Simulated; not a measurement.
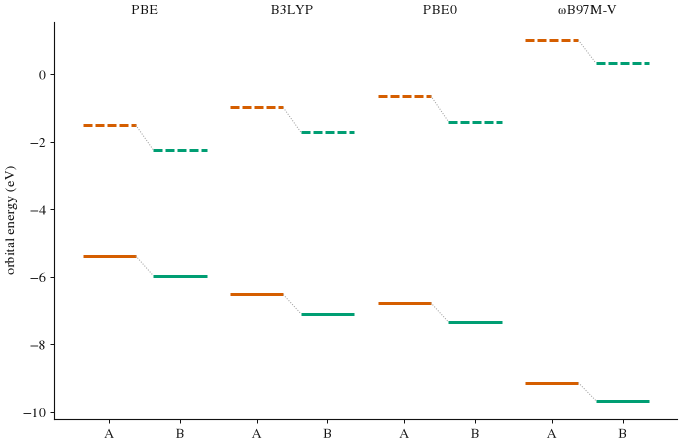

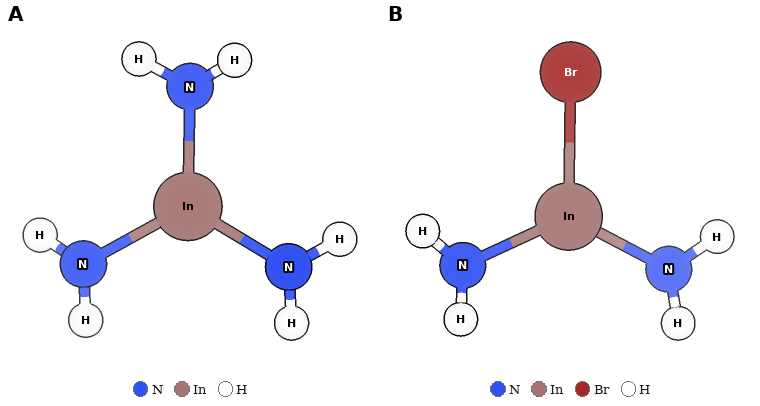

One change: A, InN₃H₆ (SMILES [NH2][In]([NH2])[NH2]), becomes B, InN₂H₄Br (SMILES [NH2][In]([NH2])[Br]). NH₂ on In is replaced by Br. HOMO (solid) and LUMO (dashed) computed in def2-TZVPP at PBE0-D4/def2-TZVP geometries, both minima by their frequencies, gas phase. Empty levels above zero depend strongly on the basis.

What does the change do to HOMO and LUMO?

PBE: the HOMO falls by 0.59 eV, the LUMO falls by 0.74 eV, and the separation goes from 3.88 to 3.73 eV. B3LYP: the HOMO falls by 0.57 eV, the LUMO falls by 0.74 eV, and the separation goes from 5.54 to 5.37 eV. PBE0: the HOMO falls by 0.57 eV, the LUMO falls by 0.76 eV, and the separation goes from 6.13 to 5.94 eV. ωB97M-V: the HOMO falls by 0.54 eV, the LUMO falls by 0.69 eV, and the separation goes from 10.15 to 10.00 eV.

Do the functionals agree on the effect?

They agree on the direction for both levels; the HOMO shift lies between −0.59 and −0.54 eV and the LUMO shift between −0.76 and −0.69 eV, while the separations themselves differ by up to 6.3 eV between functionals.

Caveats: core potentials past krypton; spin-orbit coupling is left out, and with In it can shift these values.
